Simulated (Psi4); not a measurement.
# BH2 (boron dihydride), step by step

We compute a geometry optimisation (UB97-3c/def2-mTZVP), then vibrational wavenumbers, then a single-point energy (UMP2/def2-TZVPP) of BH2 (boron dihydride). 

The calculation is run with Psi4 1.11.

## 1. The molecule

BH2: 3 atoms, total charge 0, spin state doublet. As SMILES, `[BH2]`. The shape is that of a GFN2-xTB optimisation. The run starts from this shape.

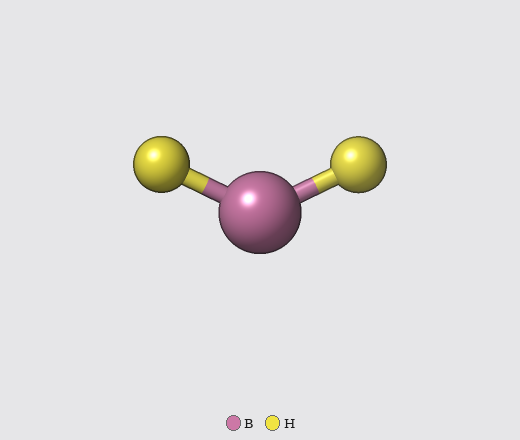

Viewed from a chosen angle; boron pink, hydrogen yellow.

## 2. A geometry optimisation at UB97-3c/def2-mTZVP (density fitting) (run 1)

Input file input.inp:

```
memory 1600 mb

molecule mol {
  0 2
  B
  H 1 1.159257
  H 1 1.159303 2 128.37019
  symmetry c1
}

set reference uks
set geom_maxiter 60

E, wfn = optimize('b97-3c', return_wfn=True)
print_variables()
```

The run is started by

```console
psi4 -n 1 input.inp input.out
```

input.out:

```text
[...]
  Running in c1 symmetry.
[...]
  Nuclear repulsion =    4.818242641923553
[...]
  Multiplicity = 2
[...]
  Nalpha       = 4
  Nbeta        = 3
[...]
    Number of basis functions: 25
[...]
   @DF-UKS iter   1:   -25.86051554022264   -3.66810e-01   9.96976e-03 ADIIS/DIIS
[...]
   @DF-UKS iter   6:   -25.90995114935487   -1.49569e-12   9.80951e-09 DIIS
[...]
   @S^2 Observed:                7.519485553E-01
[...]
  @DF-UKS Final Energy:   -25.90995114935487
   => Energetics <=
    Nuclear Repulsion Energy =              4.6914276373840327
    One-Electron Energy =                 -42.9448879601076428
    Two-Electron Energy =                  17.0433871925250706
    DFT Exchange-Correlation Energy =      -4.6952897465646410
    Empirical Dispersion Energy =          -0.0045882725916901
    VV10 Nonlocal Energy =                  0.0000000000000000
    Total Energy =                        -25.9099511493548711
[...]
  -Total Gradient:
     Atom            X                  Y                   Z
    ------   -----------------  -----------------  -----------------
       1       -0.000064925830    -0.000030772304     0.000000000000
       2        0.000004734311     0.000075102573    -0.000000000000
       3        0.000060632554    -0.000044123089     0.000000000000
[...]
```

On the terminal:

```text
Optimizer: Optimization complete!
```

Wall time 14 s (1 thread of Intel Xeon Platinum 8259CL at 2.50GHz (Skylake/Cascade Lake), shared host); peak memory 0.28 GiB.

Step by step:

| step | energy from the first frame kept (eV) | largest force (eV/Å) |
| --- | --- | --- |
| 0 | 0.0000 | 0.7986 |
| 1 | -0.0250 | 0.0488 |
| 2 | -0.0251 | 0.0039 |

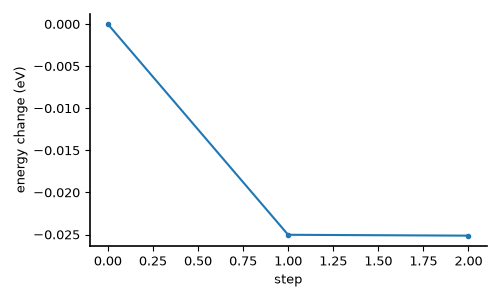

Energy along the run.

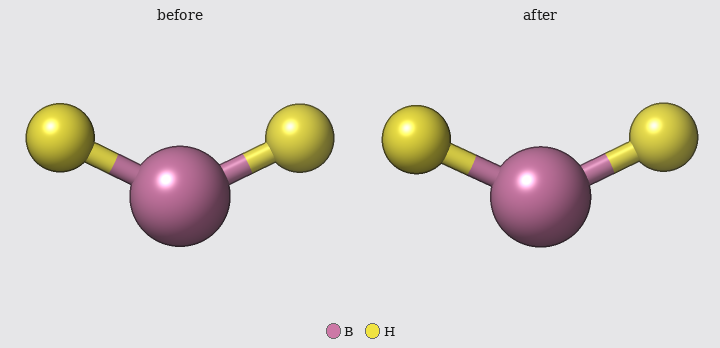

Before and after, at one scale.

After the run. Bond lengths: B1–H2 1.190 Å, B1–H3 1.190 Å. Angles: H2–B1–H3 129.7°.

## 3. The harmonic vibrations at UB97-3c/def2-mTZVP (density fitting) (run 2)

Input file calc.dat:

```
memory 1600 mb

molecule m {
  0 2
  B      0.263351    -0.165573     0.128995
  H      0.280991     1.016795     0.264876
  H     -0.549409    -0.857744    -0.397398
  symmetry c1
}

set {
  reference                  uks
  t                          298.15
  rotational_symmetry_number 2
}

E, wfn = frequency('b97-3c', return_wfn=True)
print_variables()
```

The run is started by

```console
psi4 -i calc.dat -o calc.out -n 1
```

calc.out:

```text
[...]
  Running in c1 symmetry.
[...]
  Nuclear repulsion =    4.691426920981224
[...]
  Multiplicity = 2
[...]
  Nalpha       = 4
  Nbeta        = 3
[...]
    Number of basis functions: 25
[...]
   @DF-UKS iter   1:   -25.86544923985855   -3.73066e-01   9.49251e-03 ADIIS/DIIS
[...]
   @DF-UKS iter  10:   -25.90995114977229   -4.61853e-14   1.12810e-09 DIIS
[...]
   @S^2 Observed:                7.519485623E-01
[...]
  @DF-UKS Final Energy:   -25.90995114977229
   => Energetics <=
    Nuclear Repulsion Energy =              4.6914211040507379
    One-Electron Energy =                 -42.9448754933973404
    Two-Electron Energy =                  17.0433802742625460
    DFT Exchange-Correlation Energy =      -4.6952887827335772
    Empirical Dispersion Energy =          -0.0045882519546605
    VV10 Nonlocal Energy =                  0.0000000000000000
    Total Energy =                        -25.9099511497722936
[...]
  -Total Gradient:
     Atom            X                  Y                   Z
    ------   -----------------  -----------------  -----------------
       1       -0.000062334111     0.000034728413     0.000000000059
       2       -0.000000282137    -0.000074393921    -0.000000112695
       3        0.000063042071     0.000039428545     0.000000112636
[...]
  ==> Harmonic Vibrational Analysis <==
[...]
  Freq [cm^-1]                 972.5036           2528.1934           2694.6803
[...]
  IR activ [km/mol]            10.1875             11.1724             111.1331
[...]
  Total E_0, Enthalpy at 0 [K]                                                          -25.89583704 [Eh]
[...]
  Total H, Enthalpy at  298.15 [K]                                                      -25.89201926 [Eh]
[...]
  Total G, Gibbs energy at  298.15 [K]                                                  -25.91405553 [Eh]
[...]
```

It took 47 s on 1 thread of Intel Xeon Platinum 8259CL at 2.50GHz (Skylake/Cascade Lake), shared host; peak memory 0.27 GiB.

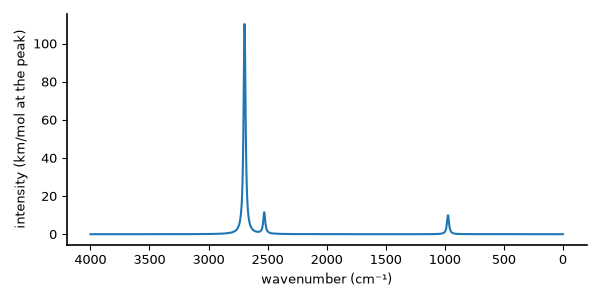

Harmonic infrared spectrum, unscaled, lines broadened by 10 cm⁻¹.

## 4. The energy at UMP2/def2-TZVPP (density fitting, density fitting for correlation) (run 3)

Input file bh2.in:

```
memory 1600 mb

molecule {
  0 2
  B      0.49766126    -0.31288762     0.24376522
  H      0.53099603     1.92146407     0.50054310
  H     -1.03823254    -1.62090125    -0.75097338
  units bohr
}

set {
  reference uhf
  num_frozen_docc 1
}

E, wfn = energy('mp2/def2-TZVPP', return_wfn=True)
print_variables()
```

The run is started by

```console
psi4 bh2.in bh2.out -n 1
```

bh2.out:

```text
[...]
  Running in cs symmetry.
[...]
  Nuclear repulsion =    4.691426931153123
[...]
  Multiplicity = 2
[...]
  Nalpha       = 4
  Nbeta        = 3
[...]
    Number of basis functions: 59
[...]
   @DF-UHF iter   1:   -25.75086746060089   -6.99364e-01   2.01049e-03 ADIIS/DIIS
[...]
   @DF-UHF iter  11:   -25.76079526089271   -1.31095e-12   5.09546e-09 DIIS
[...]
   @S^2 Observed:                7.537771589E-01
[...]
  @DF-UHF Final Energy:   -25.76079526089271
   => Energetics <=
    Nuclear Repulsion Energy =              4.6914269311531234
    One-Electron Energy =                 -42.9034941598387007
    Two-Electron Energy =                  12.4512719677928629
    Total Energy =                        -25.7607952608927135
  UHF NO Occupations:
  HONO-2 :    2 Ap 1.9996470
  HONO-1 :    3 Ap 1.9984639
[...]
 Multipole Moments:
 ------------------------------------------------------------------------------------
     Multipole            Electronic (a.u.)      Nuclear  (a.u.)        Total (a.u.)
 ------------------------------------------------------------------------------------
 L = 1.  Multiply by 2.5417464519 to convert [e a0] to [Debye]
 Dipole X            :          0.6073163           -0.7662817           -0.1589654
 Dipole Y            :         -0.3379737            0.4264387            0.0884649
 Dipole Z            :          0.0000000            0.0000000            0.0000000
 Magnitude           :                                                    0.1819232
[...]
```

Run time: 2.9 s. Hardware: 1 thread of Intel Xeon Platinum 8259CL at 2.50GHz (Skylake/Cascade Lake), shared host; peak memory 0.2 GiB.

## 5. Outcome

```
                                                                            quantity             value
                                  run 1, UB97-3c/def2-mTZVP: total energy at the end      -25.90995 Eh
                                            run 1, UB97-3c/def2-mTZVP: dipole moment            0.58 D
                       run 1, UB97-3c/def2-mTZVP: HOMO energy (highest over α and β)          -4.71 eV
                        run 1, UB97-3c/def2-mTZVP: LUMO energy (lowest over α and β)          -3.42 eV
                                                     run 1, UB97-3c/def2-mTZVP: ⟨S²⟩             0.752
                               run 2, UB97-3c/def2-mTZVP: lowest harmonic wavenumber          972 cm⁻¹
                              run 2, UB97-3c/def2-mTZVP: highest harmonic wavenumber         2695 cm⁻¹
                                        run 2, UB97-3c/def2-mTZVP: zero-point energy       37.1 kJ/mol
run 2, UB97-3c/def2-mTZVP: ideal-gas entropy at 298.15 K (symmetry number 2 as used)  46.4 cal/(mol K)
                                                run 3, UMP2/def2-TZVPP: total energy      -25.84301 Eh
  run 3, UMP2/def2-TZVPP: HOMO energy (Hartree–Fock orbitals) (highest over α and β)          -9.45 eV
   run 3, UMP2/def2-TZVPP: LUMO energy (Hartree–Fock orbitals) (lowest over α and β)           1.17 eV
                  run 3, UMP2/def2-TZVPP: correlation energy (1 core orbital frozen)         -82.2 mEh
                           run 3, UMP2/def2-TZVPP: ⟨S²⟩ of the reference determinant             0.754
```

**Reading.** The optimisation (run 1, UB97-3c/def2-mTZVP) took 3 steps and changed the energy by -0.025 eV. All 3 modes (run 2, UB97-3c/def2-mTZVP) are real, so the shape is a minimum at this level.
